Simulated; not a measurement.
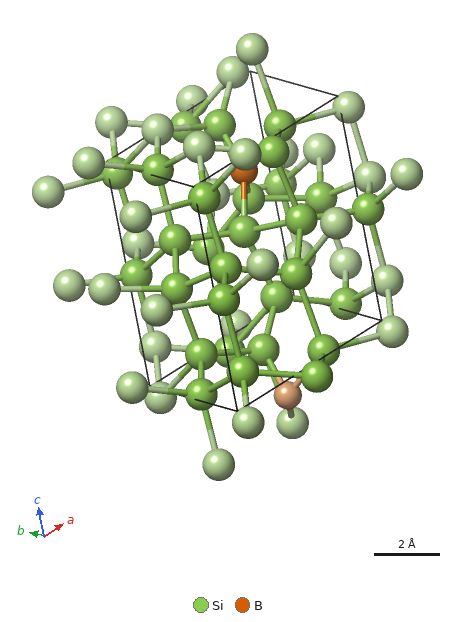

The structure as given in the input (ball-and-stick view of the cell of the calculation, seen slightly off an axis; neighbours outside the cell are drawn fainter).

**Si16B: molecular dynamics (part 1 of 5)**

Si16B (defect cell, 17 atoms in the cell), computed with DFT PBE, scalar-relativistic, plane waves, PAW, PAW set soft_1, spin-polarised.

One setting was made poor on purpose. It belongs to a series of runs on one base structure; here: dynamics from the last frame of the run before.

**Input file**
```yaml
crystal:
  lattice:
    - [0.0, 5.43, 5.43]
    - [5.43, 0.0, 5.43]
    - [5.43, 5.43, 0.0]
  atoms:
    - { symbol: Si, position: [0.05784632, 0.01010542, -0.07450005] }
    - { symbol: Si, position: [0.14282536, 0.12015388, 0.1064804] }
    - { symbol: Si, position: [0.03298538, -0.03321072, 0.48677374] }
    - { symbol: Si, position: [0.16458157, 0.12732151, 0.5578267] }
    - { symbol: Si, position: [0.05346651, 0.5010294, -0.00126094] }
    - { symbol: Si, position: [0.16425484, 0.62254646, 0.11959328] }
    - { symbol: Si, position: [0.02400561, 0.49155291, 0.4825793] }
    - { symbol: Si, position: [0.12794974, 0.60168041, 0.64455588] }
    - { symbol: Si, position: [0.50886191, -0.04647, -0.04500809] }
    - { symbol: Si, position: [0.67347166, 0.13090673, -0.01565726] }
    - { symbol: Si, position: [0.54016838, 0.02598337, 0.39147289] }
    - { symbol: Si, position: [0.6684986, 0.0859793, 0.5747169] }
    - { symbol: Si, position: [0.52107599, 0.56163561, 0.00121067] }
    - { symbol: Si, position: [0.6813051, 0.5892932, 0.16981599] }
    - { symbol: Si, position: [0.49382449, 0.46133864, 0.55016202] }
    - { symbol: Si, position: [0.65970209, 0.65191662, 0.61010665] }
    - { symbol: B, position: [0.54924245, 0.42877703, 0.80237365], spin: 1.0 }
magnetization:
  spin_polarized: true
basis:
  ecutwfc: 420.0
kpoints:
  mp_grid: { grid: [2, 2, 2] }
hamiltonian:
  xc: pbe
  pseudopotentials: { kind: paw, paw: { folder: soft_1 } }
scf:
  occupations: { method: fermi_dirac, width: 0.05 }
  lower_state_search: "off"
  max_iter: 53
md:
  timestep: 1
  n_steps: 160
  ensemble: nvt_nose_hoover
  temperature: 840.0
  initial_velocities: maxwell_boltzmann
  seed: 967776
  nose_hoover: { tau: 10.0, chain_length: 1 }
```

Machine: 1 thread of AMD EPYC (Zen 3), 32 GiB of memory available, shared host.

Run as:
```bash
dft run input.yaml --threads 1 --pin off --max-ram 3072MiB --backend cpu --events-out ev --progress --plain --runs-dir out
```

**Output**
```
Warning: md: disabling space-group detection — thermal motion breaks the input geometry's symmetry, so no spatial operation reduces the k-mesh or symmetrises the density; time reversal is kept, so that k and −k are solved as one point where they differ and the mesh holds both, and exact exchange and, on two spinor components, a DFT+U term hold to it where the run has them: on two components no moment then forms, and a state that bears one, which a typed moment (crystal.atoms[].spin; refused beside efield: under a hybrid functional) reaches, can lie lower, under hf by electronvolts; crystal.symmetry.detect: false (a key that needs symmetry detection or time reversal refuses this as the deck is read) with time_reversal: false beside it drops time reversal too
Engine: dft, x86_64-unknown-linux-gnu
Pseudopotentials: kind: paw
Pseudopotential: Si, paw, valence charge 4, recommended cutoff 420 eV (normal), [file]
Pseudopotential: B, paw, valence charge 3, recommended cutoff 420 eV (normal), [file]
Functional definition: PBE
  parameter kappa = 0.804
  parameter beta = 0.06672455060314922
  exchange = pbe_x(kappa = kappa, mu = beta*pi^2/3)
  correlation = pbe_c(beta = beta)
Crystal: 17 atoms, lattice volume = 320.206 Å³
Basis set: ecut = 420 eV, 6231 PW (Γ), exchange–correlation on 108×108×108 points (8 copies of the dense FFT grid, shifted against one another)
Bands: 51, of which v1, the nominal top of the filled ones, is band 34 counted from 1 (33 counted from 0)
Symmetry: 1 space group operations
k-points: 8
Non-local potential: Si, projectors of the file, l = 0: 2, l = 1: 2, l = 2: 1
Non-local potential: B, projectors of the file, l = 0: 2, l = 1: 2, l = 2: 1
PAW form: soft (Blöchl's): semilocal exchange-correlation on the pseudo side does not see the compensation charge
PAW one-centre angular grid: Si, 110 points (default); XC on 64 Gauss nodes
PAW one-centre angular grid: B, 110 points (default); XC on 64 Gauss nodes
Initial density: superposition of atomic densities (chi_scale 0.1, normalization cell)
Starting moments: Σ|m| = 1 μB on 1 of 17 sites
Initial wavefunctions: pseudopotential atomic-orbital guess
Functional: x = pbe(κ = 0.804, μ = 0.2195149727645171), c = pbe(β = 0.06672455060314922)
SCF iter   1: F=—  HF=-10325.862019 eV  |F-HF|=—  |Δ(HF+E_count)|=         —  Δρ=2.92e-2 (↑2.45e-2 ↓2.92e-2)  dr2=1.31e1  dr2_m=7.64e-2  M=0.270 μB ∫|m|=0.418 μB  β_m=0.30  ethr=3.10e-3  ⟨swp⟩=9.5  Hψ=4919  notcnv=0  defer=38
preconditioner: auto → Resta (q_TF=auto, 2.102 Å⁻¹)  ε∞=5.5  [insulator: Δε(μ)=0.119 eV  Ē_g=8.051 eV  σ=0.050 eV  W_gap=0.52  n_scr=58 (ndim 8)  ℏωp=17.0 eV  f_vac=0.000  D(μ)=2.67/eV (n_scr^D=14)  ε∞_Penn≈5.5]
spin=Collinear: Resta preconditioning applied to the charge; magnetization (m = ρ↑ − ρ↓) channel mixes plain (no charge-response kernel on spin).
SCF iter   2: F=—  HF=-10324.059058 eV  |F-HF|=—  |Δ(HF+E_count)|=    1.80e0  Δρ=1.93e-2 (↑1.69e-2 ↓1.93e-2)  dr2=4.52e0  dr2_m=4.55e-2  M=0.222 μB ∫|m|=0.327 μB  β_m=0.30  ethr=3.10e-3  ⟨swp⟩=3.2  Hψ=1633  notcnv=0  defer=132
preconditioner: auto → Kerker (q_TF=auto, 2.102 Å⁻¹)  [metal: Δε(μ)=0.029 eV  Ē_g=7.987 eV  σ=0.050 eV  W_gap=0.14  n_scr=58 (ndim 8)  ℏωp=17.0 eV  f_vac=0.000  D(μ)=3.28/eV (n_scr^D=14)]
spin=Collinear: Kerker preconditioning applied to the charge; magnetization (m = ρ↑ − ρ↓) channel mixes plain (no charge-response kernel on spin).
SCF iter   3: F=—  HF=-10323.228298 eV  |F-HF|=—  |Δ(HF+E_count)|=   8.31e-1  Δρ=9.40e-3 (↑9.40e-3 ↓8.11e-3)  dr2=1.00e0  dr2_m=3.46e-2  M=0.124 μB ∫|m|=0.232 μB  β_m=0.30  ethr=3.10e-3  ⟨swp⟩=3.2  Hψ=1403  notcnv=0  defer=133
SCF iter   4: F=—  HF=-10323.058339 eV  |F-HF|=—  |Δ(HF+E_count)|=   1.70e-1  Δρ=3.35e-3 (↑3.35e-3 ↓2.54e-3)  dr2=6.17e-2  dr2_m=1.97e-2  M=0.115 μB ∫|m|=0.201 μB  β_m=0.30  ethr=1.49e-3  ⟨swp⟩=2.5  Hψ=1063  notcnv=0  defer=130
SCF iter   5: F=—  HF=-10323.075948 eV  |F-HF|=—  |Δ(HF+E_count)|=   1.76e-2  Δρ=2.45e-3 (↑2.21e-3 ↓2.45e-3)  dr2=1.86e-2  dr2_m=1.19e-2  M=0.101 μB ∫|m|=0.173 μB  β_m=0.30  ethr=9.21e-5  ⟨swp⟩=2.7  Hψ=1161  notcnv=0  defer=130
SCF iter   6: F=—  HF=-10323.094910 eV  |F-HF|=—  |Δ(HF+E_count)|=   1.90e-2  Δρ=1.76e-3 (↑1.54e-3 ↓1.76e-3)  dr2=4.00e-3  dr2_m=7.48e-3  M=0.084 μB ∫|m|=0.145 μB  β_m=0.30  ethr=2.78e-5  ⟨swp⟩=2.0  Hψ=1353  notcnv=0  defer=130
SCF iter   7: F=—  HF=-10323.099006 eV  |F-HF|=—  |Δ(HF+E_count)|=   4.10e-3  Δρ=1.32e-3 (↑1.32e-3 ↓1.26e-3)  dr2=5.95e-4  dr2_m=4.77e-3  M=0.069 μB ∫|m|=0.123 μB  β_m=0.30  ethr=5.97e-6  ⟨swp⟩=2.4  Hψ=1232  notcnv=0  defer=130
Mixer restart at iter 7: flushing history
spin-set hold released at iteration 7 (site moments contracting): the magnetisation degrees of freedom join the quasi-Newton model from the next iteration; the mixer history was flushed
SCF iter   8: F=—  HF=-10323.102357 eV  |F-HF|=—  |Δ(HF+E_count)|=   3.35e-3  Δρ=1.05e-3 (↑1.05e-3 ↓1.01e-3)  dr2=3.62e-4  dr2_m=3.05e-3  M=0.059 μB ∫|m|=0.104 μB  β_m=0.57  ethr=8.88e-7  ⟨swp⟩=2.0  Hψ=1230  notcnv=0  defer=130
SCF iter   9: F=—  HF=-10323.108456 eV  |F-HF|=—  |Δ(HF+E_count)|=   6.10e-3  Δρ=1.98e-4 (↑1.98e-4 ↓1.95e-4)  dr2=1.90e-5  dr2_m=1.12e-4  M=0.020 μB ∫|m|=0.034 μB  β_m=0.82  ethr=5.40e-7  ⟨swp⟩=3.1  Hψ=1782  notcnv=0  defer=130
SCF iter  10: F=—  HF=-10323.108754 eV  |F-HF|=—  |Δ(HF+E_count)|=   2.98e-4  Δρ=4.26e-5 (↑3.87e-5 ↓4.26e-5)  dr2=2.21e-6  dr2_m=4.64e-6  M=0.007 μB ∫|m|=0.011 μB  β_m=0.91  ethr=2.84e-8  ⟨swp⟩=3.4  Hψ=1920  notcnv=0  defer=130
SCF iter  11: F=—  HF=-10323.108772 eV  |F-HF|=—  |Δ(HF+E_count)|=   1.85e-5  Δρ=1.03e-5 (↑1.01e-5 ↓1.03e-5)  dr2=1.98e-7  dr2_m=2.87e-7  M=0.002 μB ∫|m|=0.003 μB  β_m=0.96  ethr=3.30e-9  ⟨swp⟩=3.1  Hψ=1740  notcnv=0  defer=130
iter 12 did not close the SCF: its close was put off for a magnetic moment that had not settled (scf_convergence_deferred on its scf_iter line)
SCF iter  12: F=-10323.108774 eV  HF=-10323.108774 eV  |F-HF|=5.52e-8  |Δ(HF+E_count)|=   1.46e-6  Δρ=3.79e-6 (↑3.79e-6 ↓3.37e-6)  dr2=5.36e-8  dr2_m=3.28e-8  M=0.001 μB ∫|m|=0.001 μB  β_m=0.98  ethr=1.49e-10  ⟨swp⟩=5.2  Hψ=2823  notcnv=0
iter 13 did not close the SCF: its close was put off for a magnetic moment that had not settled (scf_convergence_deferred on its scf_iter line)
SCF iter  13: F=-10323.108774 eV  HF=-10323.108774 eV  |F-HF|=6.99e-9  |Δ(HF+E_count)|=   1.68e-7  Δρ=1.05e-6 (↑9.56e-7 ↓1.05e-6)  dr2=1.79e-9  dr2_m=2.76e-9  M=0.000 μB ∫|m|=0.000 μB  β_m=0.99  ethr=8.00e-11  ⟨swp⟩=2.4  Hψ=2800  notcnv=0
iter 14 did not close the SCF: its close was put off for a magnetic moment that had not settled (scf_convergence_deferred on its scf_iter line)
SCF iter  14: F=-10323.108774 eV  HF=-10323.108774 eV  |F-HF|=2.84e-10  |Δ(HF+E_count)|=   1.47e-8  Δρ=1.94e-7 (↑1.93e-7 ↓1.94e-7)  dr2=6.47e-11  dr2_m=1.04e-10  M=0.000 μB ∫|m|=0.000 μB  β_m=0.99  ethr=2.67e-12  ⟨swp⟩=1.0  Hψ=2568  notcnv=0
SCF iter  15: F=-10323.108774 eV  HF=-10323.108774 eV  |F-HF|=7.28e-12  |Δ(HF+E_count)|=  5.31e-10  Δρ=3.56e-8 (↑3.56e-8 ↓3.46e-8)  dr2=5.90e-12  dr2_m=2.99e-12  M=0.000 μB ∫|m|=0.000 μB  ethr=1.00e-12  ⟨swp⟩=1.0  Hψ=2106  notcnv=0
WARN: the starting moments were not kept: the SCF closed with an absolute magnetisation of 8.8e-6 μB, where they sum to 1 μB in size (1 site). That is at most 0.1 of that sum. Measured as dr2_m measures the in/out step, that magnetisation stands 1.6e-12 eV from none, at or under the dr2_threshold of 1.0e-7 eV: it is no larger than a step whose dr2_m would equal this threshold. The system may hold no moment; this SCF shows only that its start led to no more than that. To try another start: raise the starting moments (crystal.atoms[].spin, magnetization.per_species, magnetization.initial_magnetization, or on a non-collinear deck that types none of these the spinor_matrix: blocks that start its atoms; where the total moment is fixed, keep their sum and leave initial_magnetization as it is; typed ones take the place of any that the run laid by itself, positive ones on a crystal's lanthanoids without a Hubbard term where scf.initial_density.shell_occupations: [] is typed) or, if the notice of its spin-set hold's release reads "site moments contracting" or "site moments show no strong build", lengthen the hold (scf.mixing.spin_hold: { on: { confirm: 4 } }). Each may lead to a state that holds a moment. A second SCF, from the converged charge density, with the starting moments and any scf.initial_density.shell_occupations laid on it anew, would have followed, and was not run: the deck does not ask for one (magnetization.retry_lost_moments is false, the default). To let it run, set magnetization.retry_lost_moments: true and run the deck again, where that key's refused combinations let it; where memory then withholds it, that run's warning says so.
SCF 1 converged in 15 iterations: F = -10323.108774 eV  dr2 = 5.90e-12
  greatest PAW one-centre occupation: 0.636 electrons in one spin orbital (limit 2), on the Si atom at site 13 (counted from 0), in its partial waves of l = 0
md step     0: t =     0.00 fs  T =   840.0 K  F+E_penalty+E_count = -10323.10877408 eV  E_kin = 1.737254 eV  conserved = -10321.37151970 eV  (15 SCF iters)
Initial density: handed on by an earlier stage of this run
Starting moments: Σ|m| = 1 μB on 1 of 17 sites; this step starts from the density that it was given
Initial wavefunctions: those handed on with the density
iter 1 solved again at ethr=4.44e-6 eV; its pass at ethr=3.10e-3 eV (dr2=2.97e-3 eV) is discarded
SCF iter   1: F=—  HF=-10323.096777 eV  |F-HF|=—  |Δ(HF+E_count)|=         —  Δρ=4.78e-4 (↑4.15e-4 ↓4.78e-4)  dr2=3.75e-3  dr2_m=2.81e-5  M=-0.000 μB ∫|m|=0.004 μB  β_m=0.30  ethr=4.44e-6  ⟨swp⟩=4.9  Hψ=4117  notcnv=0
preconditioner: auto → Kerker (q_TF=auto, 2.102 Å⁻¹)  [metal: Δε(μ)=0.101 eV  Ē_g=7.878 eV  σ=0.050 eV  W_gap=0.46  n_scr=58 (ndim 8)  ℏωp=17.0 eV  f_vac=0.000  D(μ)=3.62/eV (n_scr^D=14)]
spin=Collinear: Kerker preconditioning applied to the charge; magnetization (m = ρ↑ − ρ↓) channel mixes plain (no charge-response kernel on spin).
[...]
the starting moments were not kept: the SCF closed with an absolute magnetisation of 1.8e-5 μB, where they sum to 1 μB in size (1 site). That is at most 0.1 of that sum. Measured as dr2_m measures the in/out step, that magnetisation stands 1.5e-11 eV from none, at or under the dr2_threshold of 1.0e-7 eV: it is no larger than a step whose dr2_m would equal this threshold.
md step     1: t =     1.00 fs  T =   833.8 K  F+E_penalty+E_count = -10323.09591738 eV  E_kin = 1.724396 eV  conserved = -10321.37155298 eV  (6 SCF iters)
[... from here on the SCF iterations and repeated set-up lines of each step are left out, up to the last step ...]
md step     2: t =     2.00 fs  T =   827.1 K  F+E_penalty+E_count = -10323.08183275 eV  E_kin = 1.710567 eV  conserved = -10321.37158609 eV  (7 SCF iters)
md step     3: t =     3.00 fs  T =   819.8 K  F+E_penalty+E_count = -10323.06601988 eV  E_kin = 1.695542 eV  conserved = -10321.37160999 eV  (6 SCF iters)
md step     4: t =     4.00 fs  T =   811.9 K  F+E_penalty+E_count = -10323.04810279 eV  E_kin = 1.679236 eV  conserved = -10321.37161682 eV  (6 SCF iters)
md step     5: t =     5.00 fs  T =   803.5 K  F+E_penalty+E_count = -10323.02794483 eV  E_kin = 1.661814 eV  conserved = -10321.37160200 eV  (6 SCF iters)
md step     6: t =     6.00 fs  T =   794.8 K  F+E_penalty+E_count = -10323.00571879 eV  E_kin = 1.643754 eV  conserved = -10321.37156453 eV  (6 SCF iters)
md step     7: t =     7.00 fs  T =   786.1 K  F+E_penalty+E_count = -10322.98192302 eV  E_kin = 1.625860 eV  conserved = -10321.37150693 eV  (6 SCF iters)
md step     8: t =     8.00 fs  T =   778.1 K  F+E_penalty+E_count = -10322.95734617 eV  E_kin = 1.609210 eV  conserved = -10321.37143448 eV  (6 SCF iters)
md step     9: t =     9.00 fs  T =   771.3 K  F+E_penalty+E_count = -10322.93299080 eV  E_kin = 1.595072 eV  conserved = -10321.37135421 eV  (6 SCF iters)
md step    10: t =    10.00 fs  T =   766.3 K  F+E_penalty+E_count = -10322.90997049 eV  E_kin = 1.584787 eV  conserved = -10321.37127376 eV  (6 SCF iters)
md step    11: t =    11.00 fs  T =   763.8 K  F+E_penalty+E_count = -10322.88939543 eV  E_kin = 1.579646 eV  conserved = -10321.37120047 eV  (6 SCF iters)
md step    12: t =    12.00 fs  T =   764.3 K  F+E_penalty+E_count = -10322.87225946 eV  E_kin = 1.580767 eV  conserved = -10321.37114100 eV  (6 SCF iters)
md step    13: t =    13.00 fs  T =   768.3 K  F+E_penalty+E_count = -10322.85933878 eV  E_kin = 1.588979 eV  conserved = -10321.37110083 eV  (6 SCF iters)
md step    14: t =    14.00 fs  T =   775.9 K  F+E_penalty+E_count = -10322.85110869 eV  E_kin = 1.604730 eV  conserved = -10321.37108366 eV  (6 SCF iters)
md step    15: t =    15.00 fs  T =   787.2 K  F+E_penalty+E_count = -10322.84768247 eV  E_kin = 1.628004 eV  conserved = -10321.37109146 eV  (6 SCF iters)
md step    16: t =    16.00 fs  T =   801.8 K  F+E_penalty+E_count = -10322.84877491 eV  E_kin = 1.658267 eV  conserved = -10321.37112445 eV  (6 SCF iters)
md step    17: t =    17.00 fs  T =   819.3 K  F+E_penalty+E_count = -10322.85369183 eV  E_kin = 1.694432 eV  conserved = -10321.37118103 eV  (6 SCF iters)
md step    18: t =    18.00 fs  T =   838.8 K  F+E_penalty+E_count = -10322.86134691 eV  E_kin = 1.734866 eV  conserved = -10321.37125820 eV  (6 SCF iters)
md step    19: t =    19.00 fs  T =   859.4 K  F+E_penalty+E_count = -10322.87030814 eV  E_kin = 1.777429 eV  conserved = -10321.37135094 eV  (6 SCF iters)
md step    20: t =    20.00 fs  T =   879.8 K  F+E_penalty+E_count = -10322.87887564 eV  E_kin = 1.819572 eV  conserved = -10321.37145235 eV  (7 SCF iters)
md step    21: t =    21.00 fs  T =   898.6 K  F+E_penalty+E_count = -10322.88519118 eV  E_kin = 1.858485 eV  conserved = -10321.37155423 eV  (7 SCF iters)
md step    22: t =    22.00 fs  T =   914.5 K  F+E_penalty+E_count = -10322.88737795 eV  E_kin = 1.891316 eV  conserved = -10321.37164711 eV  (7 SCF iters)
md step    23: t =    23.00 fs  T =   926.1 K  F+E_penalty+E_count = -10322.88370476 eV  E_kin = 1.915420 eV  conserved = -10321.37172084 eV  (7 SCF iters)
md step    24: t =    24.00 fs  T =   932.5 K  F+E_penalty+E_count = -10322.87276333 eV  E_kin = 1.928644 eV  conserved = -10321.37176546 eV  (7 SCF iters)
md step    25: t =    25.00 fs  T =   933.0 K  F+E_penalty+E_count = -10322.85364155 eV  E_kin = 1.929597 eV  conserved = -10321.37177232 eV  (7 SCF iters)
md step    26: t =    26.00 fs  T =   927.3 K  F+E_penalty+E_count = -10322.82607061 eV  E_kin = 1.917863 eV  conserved = -10321.37173543 eV  (7 SCF iters)
md step    27: t =    27.00 fs  T =   915.8 K  F+E_penalty+E_count = -10322.79052038 eV  E_kin = 1.894115 eV  conserved = -10321.37165303 eV  (7 SCF iters)
```

Time and hardware: the PBE dynamics run behind this (17 atoms in its input) took 25 min of wall time on one thread of AMD EPYC 7R13 (Zen 3). The machine was shared with other jobs. The program was a development build.
